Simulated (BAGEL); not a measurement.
# ROHF/cc-pVTZ (density fitting with qzvpp-jkfit) run of BH2 (boron dihydride)

What is the vertical doublet–quartet gap of BH2 (boron dihydride) at ROHF/cc-pVTZ (density fitting with qzvpp-jkfit)? 

The results are computed with BAGEL 1.2.2.

1 further run of the same task is left out (set aside as unsound or not needed).

### 1 The molecule

The species is BH2 (3 atoms), meant as a doublet with charge 0. As SMILES, `[BH2]`. Geometry: relaxed at GFN2-xTB.

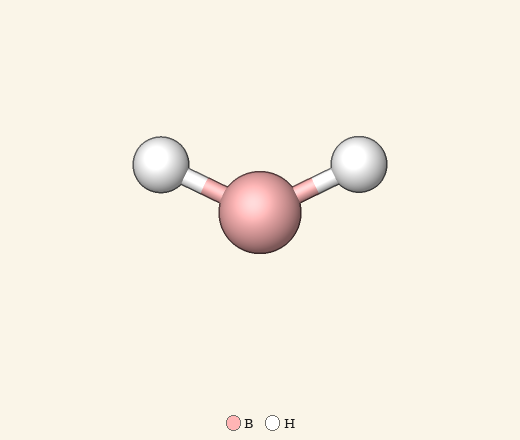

The structure, seen from a chosen angle (boron pink, hydrogen white).

### 2 A single-point energy at ROHF/cc-pVTZ (density fitting with qzvpp-jkfit)

job.json reads:

```json
{ "bagel" : [

{
  "title" : "molecule",
  "basis" : "cc-pvtz.json",
  "df_basis" : "qzvpp-jkfit",
  "angstrom" : "true",
  "geometry" : [
    { "atom" : "B", "xyz" : [    0.262840,   -0.166230,    0.128640 ] },
    { "atom" : "H", "xyz" : [    0.280020,    0.985320,    0.260980 ] },
    { "atom" : "H", "xyz" : [   -0.542860,   -0.819090,   -0.389630 ] }
  ]
},
{
  "title" : "rohf",
  "nopen" : 1
},
{
  "title" : "print",
  "file" : "orbitals.molden",
  "orbitals" : "true"
}

]}
```

The basis set cc-pVTZ is read from a file made from the Basis Set Exchange's data (not shown).

The run is started by

```console
$ BAGEL_NUM_THREADS=1 BAGEL job.json > job.out
```

The program printed:

```text
* using 1 threads per process

  ===============================================================
  ===============================================================

  *** Geometry ***

  { "atom" : "B", "xyz" : [      0.496696,     -0.314129,      0.243094 ] },
  { "atom" : "H", "xyz" : [      0.529161,      1.861985,      0.493181 ] },
  { "atom" : "H", "xyz" : [     -1.025857,     -1.547856,     -0.736294 ] },

  Number of auxiliary basis functions:      111

  Since a DF basis is specified, we compute 2- and 3-index integrals:
    o Being stored without compression. Storage requirement is 0.003 GB

  Number of basis functions:       58
  Number of electrons      :        7

    * METHOD: MOLECULE                             0.02

  *** Open-shell HF ***

  === Nuclear Repulsion ===
     4.8182438468

      * DIIS with orbital gradients will be used.

  === ROHF iteration (cc-pvtz.json) ===
      0        -25.72779097          0.02333363           0.00
      1        -25.75291707          0.00842391           0.00
      2        -25.75699328          0.00372096           0.00
      3        -25.75813242          0.00090148           0.00
      4        -25.75831490          0.00009842           0.00
      5        -25.75835851          0.00002769           0.00
      6        -25.75836273          0.00000691           0.00
      7        -25.75836334          0.00000150           0.00
      8        -25.75836332          0.00000026           0.00
      9        -25.75836336          0.00000007           0.00
     10        -25.75836336          0.00000001           0.00
     11        -25.75836337          0.00000000           0.00
    * SCF iteration converged.

    * S^2 (ROHF) is 0.7500

    * Permanent dipole moment:
           (    0.142356,    -0.090063,     0.069671) a.u.

    * METHOD: ROHF                                 0.07

    * METHOD: PRINT                                0.00

  ===============================================================
```

It took 0.24 s on 1 thread of Intel Xeon 6975P-C (Granite Rapids), shared host.

### 3 The quartet at the same level

hf.json reads:

```json
{ "bagel" : [

{
  "title" : "molecule",
  "basis" : "cc-pvtz.json",
  "df_basis" : "qzvpp-jkfit",
  "angstrom" : true,
  "geometry" : [
    { "atom" : "B", "xyz" : [       0.262840,      -0.166230,       0.128640 ] },
    { "atom" : "H", "xyz" : [       0.280020,       0.985320,       0.260980 ] },
    { "atom" : "H", "xyz" : [      -0.542860,      -0.819090,      -0.389630 ] }
  ]
},

{ "title" : "rohf", "nopen" : 3 },

{ "title" : "print", "file" : "orbitals.molden", "orbitals" : true }

]}
```

The basis set cc-pVTZ is read from a file made from the Basis Set Exchange's data (not shown).

The run is started by

```console
$ BAGEL_NUM_THREADS=1 BAGEL hf.json > hf.out
```

The program printed:

```text
* using 1 threads per process

  ===============================================================
  ===============================================================

  *** Geometry ***

  { "atom" : "B", "xyz" : [      0.496696,     -0.314129,      0.243094 ] },
  { "atom" : "H", "xyz" : [      0.529161,      1.861985,      0.493181 ] },
  { "atom" : "H", "xyz" : [     -1.025857,     -1.547856,     -0.736294 ] },

  Number of auxiliary basis functions:      111

  Since a DF basis is specified, we compute 2- and 3-index integrals:
    o Being stored without compression. Storage requirement is 0.003 GB

  Number of basis functions:       58
  Number of electrons      :        7

    * METHOD: MOLECULE                             0.01

  *** Open-shell HF ***

  === Nuclear Repulsion ===
     4.8182438468

      * DIIS with orbital gradients will be used.

  === ROHF iteration (cc-pvtz.json) ===
      0        -25.52268423          0.02302266           0.00
      1        -25.55266204          0.00821316           0.00
      2        -25.55742909          0.00393856           0.00
      3        -25.55891222          0.00093153           0.00
      4        -25.55898684          0.00015558           0.00
      5        -25.55897941          0.00003847           0.00
      6        -25.55898425          0.00001268           0.00
      7        -25.55898571          0.00000267           0.00
      8        -25.55898610          0.00000177           0.00
      9        -25.55898609          0.00000165           0.00
     10        -25.55898609          0.00000170           0.00
     11        -25.55898609          0.00000141           0.00
     12        -25.55898609          0.00000093           0.00
     13        -25.55898608          0.00000056           0.00
     14        -25.55898609          0.00000022           0.00
     15        -25.55898609          0.00000007           0.00
     16        -25.55898609          0.00000003           0.00
     17        -25.55898609          0.00000001           0.00
    * SCF iteration converged.

    * S^2 (ROHF) is 3.7500

    * Permanent dipole moment:
           (    0.396117,    -0.250846,     0.193839) a.u.

    * METHOD: ROHF                                 0.07

    * METHOD: PRINT                                0.00

  ===============================================================
```

Wall time 0.22 s (1 thread of Intel Xeon 6975P-C (Granite Rapids), shared host).

### 4 Results

At ROHF/cc-pVTZ (density fitting with qzvpp-jkfit):

```
                                        quantity         value
                           doublet: total energy  -25.75836 Eh
                          doublet: dipole moment        0.46 D
                                   doublet: ⟨S²⟩         0.750
                           quartet: total energy  -25.55899 Eh
                          quartet: dipole moment        1.29 D
                                   quartet: ⟨S²⟩         3.750
vertical energy of the quartet above the doublet      5.425 eV
```

In words: At this shape the quartet lies 5.43 eV (523 kJ/mol) above the doublet.
